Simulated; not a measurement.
# What other settings do to the phonons of (AlN)1(MgO)3 [0001] superlattice, started as wurtzite

Which inputs matter for the phonons of (AlN)1(MgO)3 [0001] superlattice, started as wurtzite, and which break the run?

Calculated with an electronic-structure code; DFT PBEsol, scalar-relativistic, plane waves, PAW.

The structure was built from a prototype and need not be the compound's stable phase.

**1. The structure**

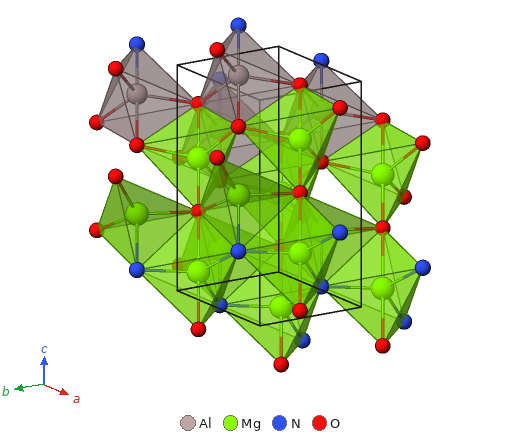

Start, viewed from a free direction; aluminium light grey, magnesium green, nitrogen blue, oxygen red. 2×2×1 cells are drawn. Some periodic images of atoms are drawn too.

**2. Modes at Γ**

The cell comes from relaxations at this level that are not shown. The zone centre is the only wavevector solved here; it holds the modes that light can see, as far as symmetry allows. The response to a homogeneous field gives the Born charges and the dielectric tensor, and its change with displacement the Raman tensors.

Contents of input.yaml:

```yaml
crystal:
  lattice:
    - [3.4763997845, 0.0, 0.0]
    - [-1.7381998923, 3.0106505271, 0.0]
    - [0.0, 0.0, 8.415810602]
  atoms:
    - { symbol: Al, position: [0.3333333333, 0.6666666667, -0.0215358671] }
    - { symbol: Mg, position: [0.6666666667, 0.3333333333, 0.2147470095] }
    - { symbol: Mg, position: [0.3333333333, 0.6666666667, 0.4471220985] }
    - { symbol: Mg, position: [0.6666666667, 0.3333333333, 0.7183764713] }
    - { symbol: "N", position: [0.3333333333, 0.6666666667, 0.1986187924] }
    - { symbol: O, position: [0.6666666667, 0.3333333333, 0.4817281601] }
    - { symbol: O, position: [0.3333333333, 0.6666666667, 0.7512094477] }
    - { symbol: O, position: [0.6666666667, 0.3333333333, 0.9597338875] }
kpoints:
  mp_grid: { grid: [9, 9, 4] }
hamiltonian:
  xc: pbesol
scf:
  occupations: { method: fixed }
output:
  eigenvalues: true
phonons:
  method: dfpt
  dielectric: true
  rigid_motions: translations
  raman: true
```

The run is started by

```sh
$ dft run input.yaml --threads 8 --pin off --max-ram 14336MiB --backend cpu --events-out ev --progress --plain --runs-dir out
```

Numbers of over 12 decimals in the logs are rounded to 6 here.

The program printed:

```text
Engine: dft, aarch64-unknown-linux-gnu
Pseudopotentials: kind: paw
Pseudopotential: Al, paw, valence charge 3, recommended cutoff 420 eV (normal), Al.paw
Pseudopotential: Mg, paw, valence charge 10, recommended cutoff 420 eV (normal), Mg.paw
Pseudopotential: N, paw, valence charge 5, recommended cutoff 420 eV (normal), N.paw
Pseudopotential: O, paw, valence charge 6, recommended cutoff 420 eV (normal), O.paw
Functional definition: PBEsol
  exchange = pbesol_x
  correlation = pbesol_c
Crystal: 8 atoms, lattice volume = 88.082 Å³
Basis set: ecut = 420 eV, 1703 PW (Γ), exchange–correlation on 48×48×120 points (8 copies of the dense FFT grid, shifted against one another)
Bands: 36, of which v1, the nominal top of the filled ones, is band 28 counted from 1 (27 counted from 0)
Symmetry: 6 space group operations
k-points: 95 of 324 (irreducible under 2 space group operations, time reversal used)
Non-local potential: Al, projectors of the file, l = 0: 2, l = 1: 2, l = 2: 1
Non-local potential: Mg, projectors of the file, l = 0: 3, l = 1: 2, l = 2: 1
Non-local potential: N, projectors of the file, l = 0: 2, l = 1: 2, l = 2: 1
Non-local potential: O, projectors of the file, l = 0: 2, l = 1: 2, l = 2: 1
PAW form: soft (Blöchl's): semilocal exchange-correlation on the pseudo side does not see the compensation charge
PAW frozen core: Al, regenerated for the run's functional, and the local potential with it (the file was generated under x = pbe(κ = 0.804, μ = 0.219515), c = pbe(β = 0.066725))
PAW frozen core: Mg, regenerated for the run's functional, and the local potential with it (the file was generated under x = pbe(κ = 0.804, μ = 0.219515), c = pbe(β = 0.066725))
PAW frozen core: N, regenerated for the run's functional, and the local potential with it (the file was generated under x = pbe(κ = 0.804, μ = 0.219515), c = pbe(β = 0.066725))
PAW frozen core: O, regenerated for the run's functional, and the local potential with it (the file was generated under x = pbe(κ = 0.804, μ = 0.219515), c = pbe(β = 0.066725))
PAW one-centre angular grid: Al, 110 points (default); XC on 64 Gauss nodes
PAW one-centre angular grid: Mg, 110 points (default); XC on 64 Gauss nodes
PAW one-centre angular grid: N, 110 points (default); XC on 64 Gauss nodes
PAW one-centre angular grid: O, 110 points (default); XC on 64 Gauss nodes
Initial density: superposition of atomic densities (neutral atoms: chi_scale 0, normalization atom), corrected by the library's trained network
Initial wavefunctions: pseudopotential atomic-orbital guess
Functional: x = pbesol(κ = 0.804, μ = 0.123457), c = pbesol(β = 0.046)
SCF iter   1: F=—  HF=-8331.685019 eV  |F-HF|=—  |Δ(HF+E_count)|=         —  Δρ=1.25e-2  dr2=1.21e-1  ethr=1.77e-3  ⟨swp⟩=4.9  Hψ=12442  notcnv=0  defer=567
preconditioner: auto → Resta (q_TF=auto, 2.530 Å⁻¹)  ε∞=3.6  [insulator: Δε(μ)=1.556 eV  Ē_g=14.004 eV  n_scr=24 (ndim 8)  ℏωp=22.4 eV  f_vac=0.018  ε∞_Penn≈3.6]
SCF iter   2: F=—  HF=-8331.650130 eV  |F-HF|=—  |Δ(HF+E_count)|=   3.49e-2  Δρ=2.36e-3  dr2=2.68e-3  ethr=2.16e-4  ⟨swp⟩=2.0  Hψ=5414  notcnv=0  defer=570
SCF iter   3: F=—  HF=-8331.649594 eV  |F-HF|=—  |Δ(HF+E_count)|=   5.35e-4  Δρ=9.81e-4  dr2=8.20e-4  ethr=4.78e-6  ⟨swp⟩=2.0  Hψ=5016  notcnv=0  defer=570
SCF iter   4: F=—  HF=-8331.649561 eV  |F-HF|=—  |Δ(HF+E_count)|=   3.31e-5  Δρ=6.48e-4  dr2=2.90e-4  ethr=1.46e-6  ⟨swp⟩=2.0  Hψ=4178  notcnv=0  defer=570
SCF iter   5: F=—  HF=-8331.649508 eV  |F-HF|=—  |Δ(HF+E_count)|=   5.35e-5  Δρ=1.26e-4  dr2=1.75e-5  ethr=5.17e-7  ⟨swp⟩=2.0  Hψ=4399  notcnv=0  defer=303
SCF iter   6: F=—  HF=-8331.649505 eV  |F-HF|=—  |Δ(HF+E_count)|=   2.22e-6  Δρ=3.27e-5  dr2=1.20e-6  ethr=3.12e-8  ⟨swp⟩=2.0  Hψ=4414  notcnv=0  defer=262
SCF iter   7: F=—  HF=-8331.649508 eV  |F-HF|=—  |Δ(HF+E_count)|=   2.58e-6  Δρ=2.20e-5  dr2=3.88e-7  ethr=2.14e-9  ⟨swp⟩=2.0  Hψ=4693  notcnv=0  defer=256
SCF iter   8: F=—  HF=-8331.649508 eV  |F-HF|=—  |Δ(HF+E_count)|=   6.19e-8  Δρ=3.96e-6  dr2=1.64e-8  ethr=6.93e-10  ⟨swp⟩=2.0  Hψ=4606  notcnv=0  defer=256
SCF iter   9: F=—  HF=-8331.649508 eV  |F-HF|=—  |Δ(HF+E_count)|=   4.69e-9  Δρ=1.66e-6  dr2=2.02e-9  ethr=2.92e-11  ⟨swp⟩=2.0  Hψ=4208  notcnv=0  defer=256
SCF iter  10: F=—  HF=-8331.649508 eV  |F-HF|=—  |Δ(HF+E_count)|=  1.42e-10  Δρ=9.83e-7  dr2=6.82e-10  ethr=3.61e-12  ⟨swp⟩=2.0  Hψ=4546  notcnv=0  defer=256
SCF iter  11: F=-8331.649508 eV  HF=-8331.649508 eV  |F-HF|=1.64e-11  |Δ(HF+E_count)|=  1.04e-10  Δρ=2.05e-7  dr2=3.10e-11  ethr=1.00e-12  ⟨swp⟩=12.3  Hψ=22764  notcnv=0
SCF 1 converged in 11 iterations: F = -8331.649508 eV  dr2 = 3.10e-11
  greatest PAW one-centre occupation: 1.000 electrons in one spin orbital (limit 2), on the Mg atom at site 1 (counted from 0), in its partial waves of l = 1
NSCF: frozen V_eff on 4 k-points
DFPT response loops at Γ: preconditioner auto → Resta (q_TF=auto, 2.530 Å⁻¹)  ε∞=6.1 (no band partly filled); β = 1.00, the filter's whole step (`scf.mixing.beta` (0.50) is not read by the response loops at its default; to damp them type it under 1.00, their step now; it binds the ground state too); Broyden in place of MSR1
── the response to a field inside a basis, on 10×10×4 k-points: an SCF that follows is theirs, and a resumed run solves both again ──
Bands: 29, of which v1, the nominal top of the filled ones, is band 28 counted from 1 (27 counted from 0)
k-points: 110
Initial density: handed on by an earlier stage of this run
Initial wavefunctions: pseudopotential atomic-orbital guess (no wavefunctions were taken with the density)
Eigensolver: Dense (110 Hₖ)
SCF iter   1: F=—  HF=-8331.611722 eV  |F-HF|=—  |Δ(HF+E_count)|=         —  Δρ=4.03e-4  dr2=3.46e-5  ethr=1.00e-1
preconditioner: auto → Resta (q_TF=auto, 2.530 Å⁻¹)  ε∞=5.2  [insulator: Δε(μ)=1.727 eV  Ē_g=10.877 eV  n_scr=24 (ndim 8)  ℏωp=22.4 eV  f_vac=0.018  ε∞_Penn≈5.2]
SCF iter   2: F=—  HF=-8331.611720 eV  |F-HF|=—  |Δ(HF+E_count)|=   1.49e-6  Δρ=1.68e-4  dr2=9.20e-6  ethr=6.17e-8
SCF iter   3: F=—  HF=-8331.611721 eV  |F-HF|=—  |Δ(HF+E_count)|=   1.04e-6  Δρ=7.70e-5  dr2=1.72e-6  ethr=1.64e-8
SCF iter   4: F=—  HF=-8331.611721 eV  |F-HF|=—  |Δ(HF+E_count)|=   2.06e-7  Δρ=1.13e-5  dr2=1.02e-7  ethr=3.08e-9
SCF iter   5: F=—  HF=-8331.611721 eV  |F-HF|=—  |Δ(HF+E_count)|=   1.73e-8  Δρ=3.83e-6  dr2=9.62e-9  ethr=1.81e-10
SCF iter   6: F=—  HF=-8331.611721 eV  |F-HF|=—  |Δ(HF+E_count)|=   3.63e-9  Δρ=1.50e-6  dr2=1.76e-9  ethr=1.72e-11
SCF iter   7: F=—  HF=-8331.611721 eV  |F-HF|=—  |Δ(HF+E_count)|=  4.73e-11  Δρ=4.89e-7  dr2=2.20e-10  ethr=3.14e-12
[...]
k-point 2: bands = [... 24 lower, 4.7075, 5.4679, 7.4181, 7.4181, 9.9988, 10.5723, 13.9396, 14.6062, ... 4 higher]
  k-point 94: bands = [... 24 lower, 4.5470, 5.9633, 6.2083, 6.9375, 12.0816, 12.8046, 13.6775, 14.8154, ... 4 higher]
--- Phonons (Γ-DFPT): 16 representative perturbations + reference, on 95 of 324 k-points (Σ response iterations 50) ---
  k mesh reduced under 2 symmetry operations, with k and −k counted as one. Each operation leaves every solved perturbation unchanged. A smaller set is not considered because the run solves the response to a homogeneous field
  ASR residual: 8.175e-4 → 0.000e0 eV/Å²; symmetrization residual: 5.577e-5 eV/Å²
  ASR residual per site (eV/Å²): 3.35e-4 8.17e-4 6.11e-5 3.03e-5 7.60e-5 3.07e-4 2.57e-4 3.16e-4
  Γ frequencies (cm⁻¹): 0.00 0.00 0.00 202.92 202.92 224.76 224.76 266.66 294.95 294.95 328.50 358.37 358.37 427.14 468.07 468.07 496.54 496.54 503.51 563.67 619.69 619.69 638.58 771.97
  ε∞ (high-frequency dielectric tensor):
        3.677207    -0.000000     0.000000
       -0.000000     3.677207    -0.000000
        0.000000    -0.000000     3.676774
  ε⁰ (static dielectric tensor: ions relaxed, cell fixed):
        8.841300     0.000000    -0.000000
        0.000000     8.841300     0.000000
       -0.000000     0.000000    11.420087
  ε⁰ − ε∞ (ionic part):
        5.164093     0.000000    -0.000000
        0.000000     5.164093     0.000000
       -0.000000     0.000000     7.743313
  softest optical mode at Γ: 202.92 cm⁻¹; the repairs (sum rule, projections) moved no ω² at Γ by more than (5.93 cm⁻¹)²
  Born effective charges Z* (e; rows j = field, columns β = displacement):
    site 0:
         2.66226   -0.00000   -0.00000
        -0.00000    2.66226   -0.00000
        -0.00000   -0.00000    2.84908
    site 1:
         1.65663   -0.00000    0.00000
        -0.00000    1.65663   -0.00000
         0.00000    0.00000    1.55856
    site 2:
         1.76801   -0.00000    0.00000
         0.00000    1.76801   -0.00000
         0.00000   -0.00000    2.27046
    site 3:
         1.77100   -0.00000   -0.00000
        -0.00000    1.77100    0.00000
         0.00000    0.00000    2.18417
    site 4:
        -2.11703    0.00000    0.00000
        -0.00000   -2.11703   -0.00000
         0.00000    0.00000   -2.15963
    site 5:
        -1.80660    0.00000   -0.00000
         0.00000   -1.80660    0.00000
         0.00000    0.00000   -2.32660
    site 6:
        -1.72783    0.00000   -0.00000
         0.00000   -1.72783    0.00000
        -0.00000    0.00000   -2.50281
    site 7:
        -2.20644    0.00000    0.00000
         0.00000   -2.20644   -0.00000
        -0.00000    0.00000   -1.87324
  Z* charge neutrality: 7.272e-3 e pre-enforcement
  solved inside a basis spanned on kpoints, on 10×10×4 k-points transformed towards the longest dipole: ε∞ is read to err by 1.2e-2, Z* by 1.3e-2 e (field_mesh: kpoints solves on kpoints); Z* is corrected for what the basis lacks
  Raman tensors (in the event stream and the table raman_tensors.tsv): an entry may err by 2.4e-1 Å², one of the second-order susceptibility by 1.7e-1 pm/V (basis, points and sum rule); their sum over the sites missed zero by 2.491e-4 Å² ahead of its enforcement
  optical modes at Γ without the LO–TO term, one row a degenerate level:
      ω (cm⁻¹)  modes    IR ((D/Å)²/amu)  static Raman (Å⁴/amu)  depolarisation
        202.92      2             0.0546                 0.8719           0.750
        224.76      2             0.0769                 0.6222           0.750
        266.66      1            14.5011                27.8766           0.014
        294.95      2             4.9101                 1.0218           0.750
        328.50      1             0.0357                 1.2080           0.034
        358.37      2            26.4680                 1.3874           0.750
        427.14      1             0.0000                 1.4400           0.649
        468.07      2            17.3229                 5.8099           0.750
        496.54      2             7.7244                 3.5915           0.750
        503.51      1            25.4268                 3.5631           0.221
        563.67      1             0.0257                 7.7002           0.000
        619.69      2            19.4898                28.9731           0.750
        638.58      1             1.6597               225.8762           0.009
        771.97      1             6.5998                76.9312           0.001
  optical modes at Γ + LO–TO along q̂ = [1.0000, 0.0000, 0.0000]:
      ω (cm⁻¹)  modes    IR ((D/Å)²/amu)  static Raman (Å⁴/amu)  depolarisation
        202.92      1             0.0273                 0.4360           0.750
        203.07      1             0.0030                 0.3752           0.750
        224.76      1             0.0384                 0.3111           0.750
        224.94      1             0.0037                 0.2561           0.750
        266.66      1            14.5011                27.8766           0.014
        294.95      1             2.4550                 0.5109           0.750
        301.50      1             0.1347                 0.1361           0.750
        328.50      1             0.0357                 1.2080           0.034
        358.37      1            13.2340                 0.6937           0.750
        405.34      1             1.6060                 0.0997           0.750
        427.14      1             0.0000                 1.4400           0.649
        468.07      1             8.6615                 2.9049           0.750
        486.82      1             0.3250                 4.3770           0.750
        496.54      1             3.8622                 1.7958           0.750
        503.51      1            25.4268                 3.5631           0.221
        547.80      1             5.0623                 6.3889           0.750
        563.67      1             0.0257                 7.7002           0.000
        619.69      1             9.7449                14.4866           0.750
        638.58      1             1.6597               225.8762           0.009
        723.22      1            30.8886                28.3184           0.750
        771.97      1             6.5998                76.9312           0.001
  optical modes at Γ + LO–TO along q̂ = [0.0000, 1.0000, 0.0000]:
      ω (cm⁻¹)  modes    IR ((D/Å)²/amu)  static Raman (Å⁴/amu)  depolarisation
        202.92      1             0.0273                 0.4360           0.750
        203.07      1             0.0030                 0.3752           0.750
        224.76      1             0.0384                 0.3111           0.750
        224.94      1             0.0037                 0.2561           0.750
        266.66      1            14.5011                27.8766           0.014
[...]
optical modes at Γ + LO–TO along q̂ = [0.0000, 0.0000, 1.0000]:
      ω (cm⁻¹)  modes    IR ((D/Å)²/amu)  static Raman (Å⁴/amu)  depolarisation
[...]
294.95      2             4.9101                 1.0218           0.750
        327.53      1             0.2297                 7.0213           0.000
        336.29      1             2.1155                16.0866           0.014
        358.37      2            26.4680                 1.3874           0.750
        427.14      1             0.0000                 1.4399           0.650
        468.07      2            17.3229                 5.8099           0.750
        496.54      2             7.7244                 3.5915           0.750
        563.58      1             0.0086                 9.1226           0.001
        617.69      1             5.4086               175.5733           0.000
        619.69      2            19.4898                28.9731           0.750
        674.84      1            12.8857                41.0631           0.096
        834.75      1            27.6005               133.8646           0.022
[key lines of the parts left out:]
SCF converged after 11 iterations
Free energy (F): -8331.649508 eV
Fermi energy:    7.418225 eV
```

It took 6.1 min on 8 threads of Arm Neoverse V2, shared host; peak memory 3.2 GiB.

This step gave:

```yaml
gap_on_the_k_mesh: 1.603 eV
volume_per_atom: 11.01 Å³
sum_rule_residual_before_enforcement: 8.17e-4 eV/Å²
miss_of_the_charge_sum_rule: 0.007272 e
estimated_error_of_the_dielectric_tensor: 0.01154
estimated_error_of_the_born_charges: 0.01251 e
point_group: 3m
highest_optical_mode_at_the_zone_centre_no_lo_to_term: 772.0 cm⁻¹
lowest_optical_zone_centre_mode: 202.9 cm⁻¹
mean_high_frequency_dielectric_constant: 3.677
largest_born_charge_third_of_the_trace: 2.725 e
mean_static_dielectric_constant: 9.701
top_of_the_zone_centre_spectrum_with_the_field: 834.8 cm⁻¹
```

Without the LO-TO term. Patterns of degenerate modes are one choice out of their space. The modes at Γ (shares of kinetic energy by element, %):

```csv
mode,frequency (cm⁻¹),symmetry,Al %,Mg %,N %,O %
1,0.0,acoustic,17,45,9,30
2,0.0,acoustic,17,45,9,30
3,0.0,acoustic,17,45,9,30
4,202.9,E,11,54,1,33
5,202.9,E,11,54,1,33
6,224.8,E,15,58,11,15
7,224.8,E,15,58,11,15
8,266.7,A1,0,63,0,37
9,294.9,E,48,39,9,4
10,294.9,E,48,39,9,4
11,328.5,A1,7,73,2,19
12,358.4,E,8,12,0,79
13,358.4,E,8,12,0,79
14,427.1,A1,29,52,7,12
15,468.1,E,0,36,0,64
16,468.1,E,0,36,0,64
17,496.5,E,0,25,0,75
18,496.5,E,0,25,0,75
19,503.5,A1,5,47,4,43
20,563.7,A1,0,4,0,95
21,619.7,E,0,31,69,0
22,619.7,E,0,31,69,0
23,638.6,A1,23,12,6,59
24,772.0,A1,19,4,72,5
```

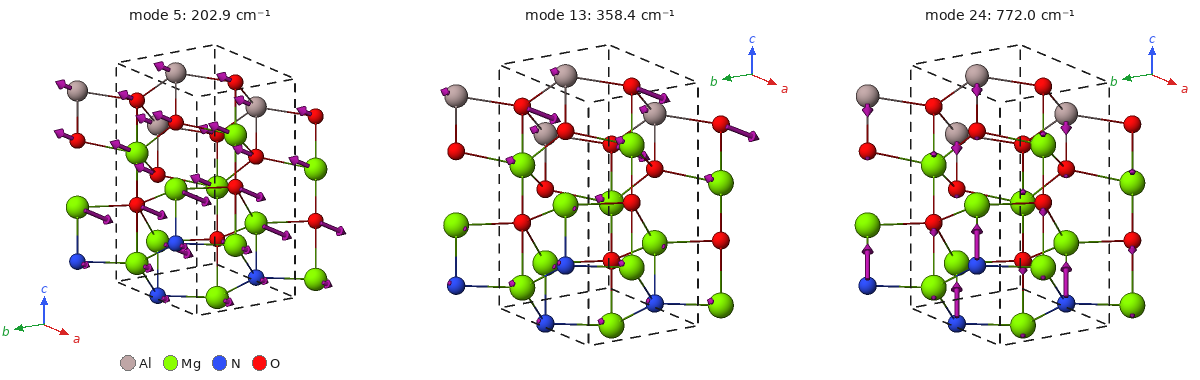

Displacement patterns of modes 5, 13 and 24 at Γ; arrows are exaggerated. 2×2×1 cells are drawn.

Before it was imposed, the acoustic sum rule was missed by 8.2e-4 eV/Å² and the charge sum rule by 0.0073 e. Small misses are needed for a sound result but don't prove that mesh and cutoff are converged. The lowest optical mode is real, 203 cm⁻¹.

(Continued in part 2 of 2.)

[Logs are printed without paths, hosts, clocks, repeated set-up lines and the standing remarks that a program may print on its own settings, such as how far it seeks lower states.]

[Hosts, paths, dates, database ids (printed as entryN), source tags and the programs' standing remarks are cut or masked in the printed files.]
